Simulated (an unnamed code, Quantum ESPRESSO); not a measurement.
# 1T-ZrS2, layer by layer, part 4 of 8

Aim: screening, gap and ionisation potential of 1T-ZrS2 against the number of layers.

Quantum ESPRESSO 7.5; plane-wave DFT, PBE, GBRV ultrasoft pseudopotentials; geometry by the unnamed code with PAW datasets.

So far. Step 6 (Electrostatic potential, 1 layer): The slope in the vacuum is 0.100 eV/Å for an applied 0.10 V/Å, as it should be. Step 7 (Bands along a path, 1 layer: no field): Along this path the valence top lies at Γ and the conduction bottom at M.

**9. Geometry from the unnamed code, 2 layers**

Level of this step: plane-wave DFT, PBE-D3(BJ), unnamed-code PAW (unnamed code).

System of this step: 1T-ZrS2, 2 layers, AA stacking. The cell holds 6 atoms: 4 S and 2 Zr. Its edges and angles: a = 3.680 Å, b = 3.680 Å, c = 26.602 Å, α = 90.0°, β = 90.0°, γ = 120.0°. It derives from ZrS2. Vacuum lies along c.

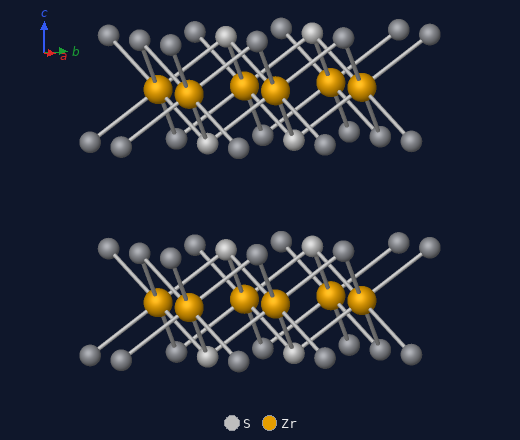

The cell of this step (sulfur light grey, zirconium orange). 1×2×1 cells are drawn. Some periodic images of atoms are drawn too.

input.yaml

```yaml
crystal:
  lattice:
    - [3.68, 0.0, 0.0]
    - [-1.84, 3.1869734859, 0.0]
    - [0.0, 0.0, 26.6016082603]
  atoms:
    - { symbol: S, position: [0.6666666667, 0.3333333333, 0.3195295531] }
    - { symbol: Zr, position: [0.0, 0.0, 0.3787516141] }
    - { symbol: S, position: [0.3333333333, 0.6666666667, 0.437973675] }
    - { symbol: S, position: [0.6666666667, 0.3333333333, 0.562026325] }
    - { symbol: Zr, position: [0.0, 0.0, 0.6212483859] }
    - { symbol: S, position: [0.3333333333, 0.6666666667, 0.6804704469] }
kpoints:
  mp_grid: { grid: [12, 12, 1] }
hamiltonian:
  xc: pbe
  dispersion: d3bj
scf:
  occupations: { method: fermi_dirac, width: 0.05 }
  convergence: { dr2_threshold: 1.0e-08 }
efield:
  axis: 3
  dipole_correction: true
  ramp_position: 0.97
  ramp_width: 0.04
relax:
  f_tol: 0.01
  cell: { fix: [c, alpha, beta] }
output:
  write_potential: true
  write_density: true
  volumetric_format: npy
```

Run with:

```console
dft run input.yaml --threads 4 --pin off --max-ram 8192MiB --backend cpu --events-out ev --progress --plain --runs-dir out
```

Numbers of over 12 decimals in the logs are rounded to 6 here.

What it wrote:

```text
[...]
Crystal: 6 atoms, lattice volume = 311.985 Å³
Basis set: ecut = 420 eV, 6101 PW (Γ), exchange–correlation on 50×50×360 points (8 copies of the dense FFT grid, shifted against one another)
Bands: 30, of which v1, the nominal top of the filled ones, is band 24 counted from 1 (23 counted from 0)
Symmetry: 6 space group operations
k-points: 19 of 144 (time reversal used)
[...]
SCF iter   1: F=—  HF=-11986.592887 eV  |F-HF|=—  |Δ(HF+E_count)|=         —  Δρ=7.72e-4  dr2=3.40e-3  ethr=1.77e-3  p=0.000 e·Å  D=1.11e-4 V/Å  ΔV_dip=-0.00 eV  dr2_dipole=2.91e-7  V_vac-E_F(+/−)=5.86/5.87 eV  ⟨swp⟩=6.3  Hψ=2652  notcnv=0
[...]
SCF iter  10: F=-11986.596900 eV  HF=-11986.596900 eV  |F-HF|=3.31e-10  |Δ(HF+E_count)|=   2.74e-9  Δρ=2.81e-7  dr2=1.52e-10  ethr=2.08e-11  p=-0.000 e·Å  D=-1.17e-7 V/Å  ΔV_dip=0.00 eV  dr2_dipole=3.61e-12  V_vac-E_F(+/−)=6.01/6.01 eV  ⟨swp⟩=7.0  Hψ=3626  notcnv=0
SCF 1 converged in 10 iterations: F = -11986.596900 eV  dr2 = 1.52e-10
[...]
relax step   1: F+E_penalty+E_count = -11986.59690002 eV  Δ(F+E_penalty+E_count) = +0.000e0 eV  max|allowed force component| = 1.361e0 eV/Å  Δτ_max = 0.0000 Å  P = -3.441 GPa  Ω = 311.985 Å³  fix = [c, alpha, beta]  reactions: c -4.689 GPa  (10 SCF iters, accepted)
Crystal: 6 atoms, lattice volume = 305.345 Å³
Basis set: ecut = 420 eV, 5861 PW (Γ), exchange–correlation on 50×50×360 points (8 copies of the dense FFT grid, shifted against one another)
[...]
SCF iter   9: F=-11986.843962 eV  HF=-11986.843962 eV  |F-HF|=5.95e-10  |Δ(HF+E_count)|=   4.61e-8  Δρ=7.42e-7  dr2=1.73e-9  ethr=2.08e-11  p=-0.000 e·Å  D=-1.95e-7 V/Å  ΔV_dip=0.00 eV  dr2_dipole=1.76e-11  V_vac-E_F(+/−)=5.80/5.80 eV  ⟨swp⟩=9.5  Hψ=3930  notcnv=0
SCF 2 converged in 9 iterations: F = -11986.843962 eV  dr2 = 1.73e-9
[...]
relax step   2: F+E_penalty+E_count = -11986.84396246 eV  Δ(F+E_penalty+E_count) = -2.471e-1 eV  max|allowed force component| = 8.929e-1 eV/Å  Δτ_max = 0.1948 Å  P = +1.737 GPa  Ω = 305.345 Å³  energy of the carried Pulay correction = +2.462e-4 eV  fix = [c, alpha, beta]  reactions: c +2.037 GPa  (9 SCF iters, accepted)
Crystal: 6 atoms, lattice volume = 306.725 Å³
Basis set: ecut = 420 eV, 5921 PW (Γ), exchange–correlation on 50×50×360 points (8 copies of the dense FFT grid, shifted against one another)
[...]
SCF iter   9: F=-11986.994328 eV  HF=-11986.994328 eV  |F-HF|=5.78e-9  |Δ(HF+E_count)|=  9.11e-10  Δρ=6.09e-7  dr2=5.32e-9  ethr=2.08e-11  p=-0.000 e·Å  D=-3.45e-6 V/Å  ΔV_dip=0.00 eV  dr2_dipole=1.51e-9  V_vac-E_F(+/−)=5.90/5.90 eV  ⟨swp⟩=9.3  Hψ=3846  notcnv=0
SCF 3 converged in 9 iterations: F = -11986.994328 eV  dr2 = 5.32e-9
relax step   3: F+E_penalty+E_count = -11986.99432772 eV  Δ(F+E_penalty+E_count) = -1.504e-1 eV  max|allowed force component| = 9.192e-2 eV/Å  Δτ_max = 0.1941 Å  P = -0.379 GPa  Ω = 306.725 Å³  energy of the carried Pulay correction = +1.946e-4 eV  fix = [c, alpha, beta]  reactions: c -0.563 GPa  (9 SCF iters, accepted)
[...]
relax step   4: F+E_penalty+E_count = -11987.02840636 eV  Δ(F+E_penalty+E_count) = -3.408e-2 eV  max|allowed force component| = 7.954e-2 eV/Å  Δτ_max = 0.1953 Å  P = -0.165 GPa  Ω = 304.940 Å³  energy of the carried Pulay correction = +2.614e-4 eV  fix = [c, alpha, beta]  reactions: c -0.317 GPa  (9 SCF iters, accepted)
[...]
relax step   5: F+E_penalty+E_count = -11987.02966112 eV  Δ(F+E_penalty+E_count) = -1.255e-3 eV  max|allowed force component| = 2.452e-2 eV/Å  Δτ_max = 0.0604 Å  P = +0.013 GPa  Ω = 305.481 Å³  energy of the carried Pulay correction = +2.411e-4 eV  fix = [c, alpha, beta]  reactions: c +0.046 GPa  (8 SCF iters, accepted)
[...]
relax step   6: F+E_penalty+E_count = -11987.03032330 eV  Δ(F+E_penalty+E_count) = -6.622e-4 eV  max|allowed force component| = 2.238e-3 eV/Å  Δτ_max = 0.0199 Å  P = +0.010 GPa  Ω = 305.430 Å³  energy of the carried Pulay correction = +2.430e-4 eV  fix = [c, alpha, beta]  reactions: c +0.010 GPa  (8 SCF iters, accepted)
[...]
SCF iter   3: F=-11987.030039 eV  HF=-11987.030039 eV  |F-HF|=2.46e-9  |Δ(HF+E_count)|=   4.14e-8  Δρ=2.28e-6  dr2=5.25e-9  ethr=2.08e-11  p=-0.000 e·Å  D=-8.65e-7 V/Å  ΔV_dip=0.00 eV  dr2_dipole=9.69e-11  V_vac-E_F(+/−)=5.89/5.89 eV  ⟨swp⟩=12.6  Hψ=4238  notcnv=0
SCF 7 converged in 3 iterations: F = -11987.030039 eV  dr2 = 5.25e-9
relax step   7: F+E_penalty+E_count = -11987.03003916 eV  Δ(F+E_penalty+E_count) = +2.841e-4 eV  max|allowed force component| = 2.339e-3 eV/Å  Δτ_max = 0.0000 Å  P = +0.011 GPa  Ω = 305.430 Å³  fix = [c, alpha, beta]  reactions: c +0.011 GPa  stress off target by 1.11e-2 GPa on what of the cell is left free  SCF on the basis re-selected at this cell (its energy is not comparable with the rows above)  (3 SCF iters)
basis re-selected at this cell: Δ(F+E_penalty+E_count) = +2.841e-4 eV, ΔP = +0.001 GPa vs the last step (what re-selecting the basis moved, of the pressure what is left beyond the Pulay correction that the steps carried, after the strain that the cell walked since its last selection, with what the two solves' SCF thresholds leave and, on support functions, any second-order correction that the steps lacked; it is no m [...]
SCF converged after 3 iterations
Free energy (F): -11987.030039 eV
[...]
Internal energy: -11987.030036 eV  (E = F + TS)
E sigma→0 (E₀):  -11987.030038 eV
Entropy (-TS):   -0.000003 eV (-0.000 meV/atom)
Fermi energy:    0.064059 eV
Dipole field:    D = 0.000010 V/Å  (p = 0.000017 e·Å, saw-weighted, corrected)
Work function:   Φ+ = 5.8920 eV   Φ− = 5.8923 eV
[...]
--- Forces (eV/Å), atoms counted from 1 ---
  atom   1  S      0.00000000     0.00000000    -0.00234030
  atom   2  Zr     0.00000000    -0.00000000    -0.00121062
  atom   3  S      0.00000000    -0.00000000    -0.00088092
  atom   4  S      0.00000000     0.00000000     0.00085997
  atom   5  Zr     0.00000000     0.00000000     0.00124312
  atom   6  S      0.00000000    -0.00000000     0.00231922
  max |Σ_I F_I| component: 9.54e-6 eV/Å
--- Stress (GPa, compression-positive) ---
        0.011134       0.000000       0.000000
        0.000000       0.011134      -0.000000
       -0.000000      -0.000000       0.011072
  P = ⅓ Tr σ = 0.0111 GPa (0.111 kbar)
--- Band table (eV; the first three rows and the last of 19) ---
  k-point 0: bands = [... 20 lower, -0.5230, -0.5230, -0.4240, -0.4240, 1.2190, 1.2190, 1.2443, 1.2443, ... 2 higher]
  k-point 1: bands = [... 20 lower, -0.8954, -0.7352, -0.6436, -0.6213, 1.2805, 1.3159, 1.4682, 1.4960, ... 2 higher]
  k-point 2: bands = [... 20 lower, -1.1303, -1.1108, -0.9815, -0.6077, 1.2144, 1.2381, 1.9679, 1.9732, ... 2 higher]
  k-point 18: bands = [... 20 lower, -2.2422, -2.2194, -2.2194, -1.8812, 1.9684, 2.0333, 2.6108, 2.6108, ... 2 higher]
--- Relaxed structure (6 steps of the walk, 6 accepted, 1 SCFs on fresh bases) ---
[...]
cell:  # Å, volume = 305.4305 Å³
    - [3.641136, -1.4382537449564647e-18, 0]
    - [-1.820568, 3.153316, 0]
    - [0, 0, 26.6016082603]
  atoms:
    - { symbol: S, position: [0.666667, 0.333333, 0.337323] }
    - { symbol: Zr, position: [1.084205456764585e-17, 0, 0.392261] }
    - { symbol: S, position: [0.333333, 0.666667, 0.447086] }
    - { symbol: S, position: [0.666667, 0.333333, 0.552914] }
    - { symbol: Zr, position: [-1.0842076988332911e-17, 0, 0.607739] }
    - { symbol: S, position: [0.333333, 0.666667, 0.662677] }
```

Elapsed: 24 s, on 4 threads of Arm Neoverse V2, shared host; peak memory 0.64 GiB.

Relaxation path:

```
step  energy less that of the first step (eV)  largest force component (eV/Å)  pressure (GPa)  volume (Å³)
   1                                   0.0000                          1.3614           -3.44       311.99
   2                                  -0.2471                          0.8929            1.74       305.35
   3                                  -0.3974                          0.0919           -0.38       306.73
   4                                  -0.4315                          0.0795           -0.16       304.94
   5                                  -0.4328                          0.0245            0.01       305.48
   6                                  -0.4334                          0.0022            0.01       305.43
  7*                                  -0.4331                          0.0023            0.01       305.43
```

Relaxation steps marked * repeat the geometry before them on a plane-wave basis chosen anew for their cell, so energy and pressure can jump there.

Forces are held to the 6 operations that the run works with; a distortion that breaks them can't arise in this run.

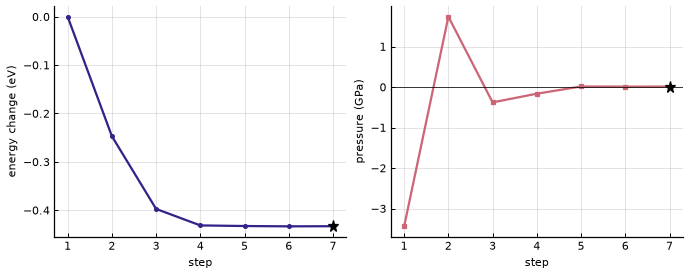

Energy and pressure along the relaxation. Stars mark steps on a basis chosen anew.

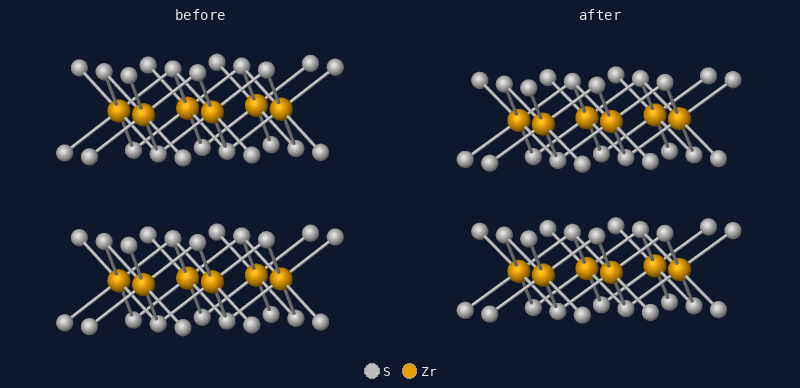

The structure before and after the relaxation, drawn at the same scale.

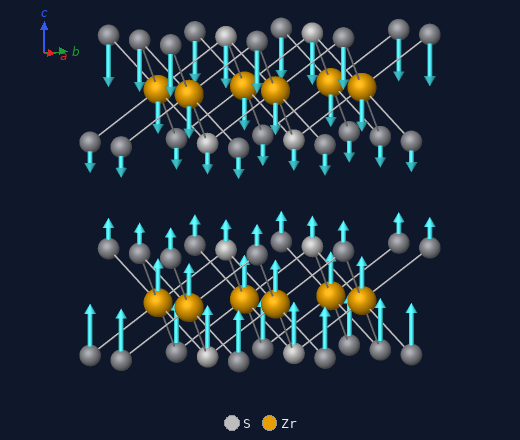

Displacements in the relaxation, exaggerated, measured against the changing cell; the longest in the cell stands for 0.47 Å. 1×2×1 cells are drawn. Some periodic images of atoms are drawn too.

```
cell as run  before  after  change
      a (Å)   3.680  3.641  -1.1 %
      b (Å)   3.680  3.641  -1.1 %
```

The atoms that moved most (Å, along periodic axes as changes of fractional coordinates times the final cell, across vacuum about the mean position):

```
atom     dx     dy      dz  length
  S1  0.000  0.000   0.473   0.473
  S6  0.000  0.000  -0.473   0.473
 Zr5  0.000  0.000  -0.359   0.359
 Zr2  0.000  0.000   0.359   0.359
  S3  0.000  0.000   0.242   0.242
  S4  0.000  0.000  -0.242   0.242
```

Final coordinates:

```cif
data_structure
_symmetry_space_group_name_H-M 'P 1'
_symmetry_Int_Tables_number 1
_cell_length_a 3.6411
_cell_length_b 3.6411
_cell_length_c 26.6016
_cell_angle_alpha 90.000
_cell_angle_beta 90.000
_cell_angle_gamma 120.000
_cell_volume 305.43
loop_
_atom_site_label
_atom_site_type_symbol
_atom_site_fract_x
_atom_site_fract_y
_atom_site_fract_z
_atom_site_occupancy
S1 S 0.66667 0.33333 0.33732 1
Zr2 Zr 0.00000 0.00000 0.39226 1
S3 S 0.33333 0.66667 0.44709 1
S4 S 0.66667 0.33333 0.55291 1
Zr5 Zr 0.00000 0.00000 0.60774 1
S6 S 0.33333 0.66667 0.66268 1
```

Read from the output:

| Item | Value |
| --- | --- |
| free energy | -11987.0300 eV |
| Fermi energy | 0.06406 eV |
| gap by band count | 1.012 eV |
| dipole along the normal | 1.66e-5 e·Å |
| vacuum level at the upper face over a Fermi level inside the gap | 5.892 eV |
| vacuum level at the lower face over a Fermi level inside the gap | 5.892 eV |

**10. Self-consistent run, 2 layers: no field**

Level of this step: plane-wave DFT, PBE, GBRV ultrasoft pseudopotentials (Quantum ESPRESSO 7.5).

n2.f0.in

```
&control
  prefix = 'n2.f0'
  outdir = './out'
  pseudo_dir = './pseudo'
  calculation = 'scf'
  tprnfor = .true.
  tefield = .true.
  dipfield = .true.
/
&system
  ibrav = 0
  nat = 6
  ntyp = 2
  ecutwfc = 40
  ecutrho = 200
  occupations = 'smearing'
  smearing = 'fd'
  degauss = 0.004
  edir = 3
  emaxpos = 0.97
  eopreg = 0.04
  eamp = 0.0
  nbnd = 28
/
&electrons
  conv_thr = 1e-09
  mixing_beta = 0.4
  electron_maxstep = 120
  mixing_mode = 'plain'
/
ATOMIC_SPECIES
  S   32.0600  s_pbe_v1.4.uspp.F.UPF
  Zr  91.2240  zr_pbe_v1.uspp.F.UPF
CELL_PARAMETERS angstrom
  3.64113608580546 -0.00000000000000 -0.00000000000000
  -1.82056804290273 3.15331634894377 -0.00000000000000
  -0.00000000000000 -0.00000000000000 26.60160826030000
ATOMIC_POSITIONS crystal
  S   0.666666666667 0.333333333333 0.337323423138
  Zr  0.000000000000 -0.000000000000 0.392261176571
  S   0.333333333333 0.666666666667 0.447086131264
  S   0.666666666667 0.333333333333 0.552913884468
  Zr  -0.000000000000 0.000000000000 0.607738795492
  S   0.333333333333 0.666666666667 0.662676589067
K_POINTS automatic
  12 12 1 0 0 0
```

Run with:

```console
OMP_NUM_THREADS=1 mpirun -n 4 pw.x -nk 4 -in n2.f0.in > n2.f0.out
```

What it wrote:

```text
[banner, memory and clock lines left out]
Program PWSCF v.7.5 starts
[...]
number of electrons       =        48.00
     number of Kohn-Sham states=           28
     kinetic-energy cutoff     =      40.0000  Ry
     charge density cutoff     =     200.0000  Ry
[...]
number of k points=    74  Fermi-Dirac smearing, width (Ry)=  0.0040
[...]
Dense  grid:    98435 G-vectors     FFT dimensions: (  32,  32, 240)
[...]
negative rho (up, down):  1.205E-01 0.000E+00
[...]
Starting wfcs are   42 randomized atomic wfcs
[...]
negative rho (up, down):  1.222E-01 0.000E+00
[...]
estimated scf accuracy    <       0.39626466 Ry
[...]
negative rho (up, down):  1.236E-01 0.000E+00
[...]
estimated scf accuracy    <       0.06643994 Ry
[...]
negative rho (up, down):  1.247E-01 0.000E+00
[...]
estimated scf accuracy    <       0.00906950 Ry
[...]
negative rho (up, down):  1.256E-01 0.000E+00
[...]
estimated scf accuracy    <       0.00253291 Ry
[...]
negative rho (up, down):  1.256E-01 0.000E+00
[...]
estimated scf accuracy    <       0.00144649 Ry
[...]
negative rho (up, down):  1.256E-01 0.000E+00
[...]
estimated scf accuracy    <       0.00027723 Ry
[...]
negative rho (up, down):  1.256E-01 0.000E+00
[...]
estimated scf accuracy    <       0.00017754 Ry
[...]
negative rho (up, down):  1.256E-01 0.000E+00
[...]
estimated scf accuracy    <       0.00006519 Ry
[...]
negative rho (up, down):  1.255E-01 0.000E+00
[...]
estimated scf accuracy    <       0.00000798 Ry
[...]
negative rho (up, down):  1.255E-01 0.000E+00
[...]
estimated scf accuracy    <       0.00000165 Ry
[...]
negative rho (up, down):  1.255E-01 0.000E+00
[...]
estimated scf accuracy    <       0.00000048 Ry
[...]
negative rho (up, down):  1.255E-01 0.000E+00
[...]
estimated scf accuracy    <       0.00000025 Ry
[...]
negative rho (up, down):  1.255E-01 0.000E+00
[...]
estimated scf accuracy    <       0.00000005 Ry
[...]
negative rho (up, down):  1.255E-01 0.000E+00
[...]
estimated scf accuracy    <       0.00000001 Ry
[...]
negative rho (up, down):  1.255E-01 0.000E+00
[...]
Total length         48.2590 bohr
[...]
estimated scf accuracy    <          2.9E-09 Ry
[...]
negative rho (up, down):  1.255E-01 0.000E+00
[...]
Computed dipole along edir(3) :
        Dipole               -0.0000 Ry au,         -0.0000 Debye
        Dipole field         -0.0000 Ry au,
        Potential amp.        0.0000 Ry
        Total length         48.2590 bohr
[...]
the Fermi energy is     0.0876 ev
!    total energy              =    -295.38235779 Ry
     estimated scf accuracy    <          9.4E-11 Ry
     smearing contrib. (-TS)   =      -0.00000051 Ry
     internal energy E=F+TS    =    -295.38235728 Ry
[...]
one-electron contribution =   -2196.40149350 Ry
     hartree contribution      =    1101.68472711 Ry
     xc contribution           =     -69.39901045 Ry
     ewald contribution        =     868.73341956 Ry
     electric field correction =       0.00000000 Ry
     convergence has been achieved in  16 iterations
     negative rho (up, down):  1.255E-01 0.000E+00
[...]
Total force =     0.006921     Total SCF correction =     0.000027
[...]
```

Read from the output:

- free energy: -4018.8817 eV
- Fermi energy: 0.0876 eV
- dipole along the normal: 0 e·Å
- valence top, on the run's zero: -0.4009 eV
- conduction bottom, on the run's zero: 0.6144 eV
- gap by band count: 1.015 eV

**11. Electrostatic potential, 2 layers**

n2.f0.pot.in

```
&inputpp
  prefix = 'n2.f0'
  outdir = './out'
  filplot = 'n2.f0.pot.dat'
  plot_num = 11
/
```

Run with:

```console
OMP_NUM_THREADS=1 mpirun -n 4 pp.x -in n2.f0.pot.in > n2.f0.pot.out
```

This step gave:

- slope of the potential above: 1.08e-5 eV/Å
- upper vacuum line continued to the top atoms, over the valence top: 6.382 eV
- slope of the potential below: -8.14e-6 eV/Å
- lower vacuum line continued to the bottom atoms, over the valence top: 6.382 eV
- vacuum level at the upper face over the valence top of the mesh: 6.382 eV
- vacuum level at the lower face over the valence top of the mesh: 6.382 eV

**12. Ground state, 2 layers: field 0.1 V/Å**

n2.f1.in is the input of step 10 with these lines changed:

```diff
@@ -1,3 +1,3 @@
 &control
-  prefix = 'n2.f0'
+  prefix = 'n2.f1'
   outdir = './out'
@@ -21,3 +21,3 @@
   eopreg = 0.04
-  eamp = 0.0
+  eamp = 0.00194469
   nbnd = 28
@@ -29,2 +29,3 @@
   mixing_mode = 'plain'
+  startingpot = 'file'
 /
```

Run with:

```console
cp -r out/n2.f0.save out/n2.f1.save
OMP_NUM_THREADS=1 mpirun -n 4 pw.x -nk 4 -in n2.f1.in > n2.f1.out
```

What it wrote:

```text
[banner, memory and clock lines left out]
Program PWSCF v.7.5 starts
[...]
number of electrons       =        48.00
     number of Kohn-Sham states=           28
     kinetic-energy cutoff     =      40.0000  Ry
     charge density cutoff     =     200.0000  Ry
[...]
number of k points=    74  Fermi-Dirac smearing, width (Ry)=  0.0040
[...]
Dense  grid:    98435 G-vectors     FFT dimensions: (  32,  32, 240)
[...]
The initial density is read from file :
[...]
negative rho (up, down):  1.255E-01 0.000E+00
[...]
Starting wfcs are   42 randomized atomic wfcs
[...]
negative rho (up, down):  1.255E-01 0.000E+00
[...]
estimated scf accuracy    <       0.01676102 Ry
[...]
negative rho (up, down):  1.255E-01 0.000E+00
[...]
estimated scf accuracy    <       0.17222846 Ry
[...]
negative rho (up, down):  1.255E-01 0.000E+00
[...]
estimated scf accuracy    <       0.00033810 Ry
[...]
negative rho (up, down):  1.255E-01 0.000E+00
[...]
estimated scf accuracy    <       0.00014259 Ry
[...]
negative rho (up, down):  1.255E-01 0.000E+00
[...]
estimated scf accuracy    <       0.00002200 Ry
[...]
negative rho (up, down):  1.255E-01 0.000E+00
[...]
estimated scf accuracy    <       0.00000934 Ry
[...]
negative rho (up, down):  1.255E-01 0.000E+00
[...]
estimated scf accuracy    <       0.00001123 Ry
[...]
negative rho (up, down):  1.255E-01 0.000E+00
[...]
estimated scf accuracy    <       0.00000785 Ry
[...]
negative rho (up, down):  1.255E-01 0.000E+00
[...]
estimated scf accuracy    <       0.00000014 Ry
[...]
negative rho (up, down):  1.255E-01 0.000E+00
[...]
estimated scf accuracy    <       0.00000013 Ry
[...]
negative rho (up, down):  1.255E-01 0.000E+00
[...]
estimated scf accuracy    <       0.00000009 Ry
[...]
negative rho (up, down):  1.255E-01 0.000E+00
[...]
estimated scf accuracy    <       0.00000002 Ry
[...]
negative rho (up, down):  1.255E-01 0.000E+00
[...]
Computed dipole along edir(3) :
        Dipole                0.1146 Ry au,          0.2913 Debye
        Dipole field          0.0007 Ry au,
        E field amplitude [Ha a.u.]:  1.9447E-03
        Potential amp.        0.1203 Ry
        Total length         48.2590 bohr
[...]
the Fermi energy is     0.1034 ev
!    total energy              =    -295.38258082 Ry
     estimated scf accuracy    <          3.6E-10 Ry
     smearing contrib. (-TS)   =      -0.00000063 Ry
     internal energy E=F+TS    =    -295.38258019 Ry
[...]
one-electron contribution =   -2196.40053895 Ry
     hartree contribution      =    1101.68388081 Ry
     xc contribution           =     -69.39897594 Ry
     ewald contribution        =     868.73341956 Ry
     electric field correction =      -0.00036567 Ry
     convergence has been achieved in  13 iterations
     negative rho (up, down):  1.255E-01 0.000E+00
[...]
Total force =     0.007359     Total SCF correction =     0.000080
[...]
```

Numbers from this step:

* free energy: -4018.8847 eV
* Fermi energy: 0.1034 eV
* dipole along the normal: 0.06065 e·Å
* valence top, on the run's zero: -0.3657 eV
* conduction bottom, on the run's zero: 0.6132 eV
* gap by band count: 0.9789 eV

**13. Electrostatic potential, 2 layers**

n2.f1.pot.in

```
&inputpp
  prefix = 'n2.f1'
  outdir = './out'
  filplot = 'n2.f1.pot.dat'
  plot_num = 11
/
```

Run with:

```console
OMP_NUM_THREADS=1 mpirun -n 4 pp.x -in n2.f1.pot.in > n2.f1.pot.out
```

This step gave:

* slope of the potential above: 0.1000 eV/Å
* upper vacuum line continued to the top atoms, over the valence top: 6.319 eV
* slope of the potential below: 0.09999 eV/Å
* lower vacuum line continued to the bottom atoms, over the valence top: 6.410 eV

The slope in the vacuum is 0.100 eV/Å for an applied 0.10 V/Å, as it should be.

(Part 4 of 8 ends here.)

[Logs are printed without paths, hosts, clocks, repeated set-up lines and the standing remarks that a program may print on its own settings, such as how far it seeks lower states.]

[Hosts, paths, dates, database ids (printed as entryN), source tags and the programs' standing remarks are cut or masked in the printed files.]

[Maps of the electrostatic potential energy from the unnamed code leave out the sawtooth potential of an applied field or a dipole correction, so their vacuum need not be flat; planar profiles and work functions include it.]
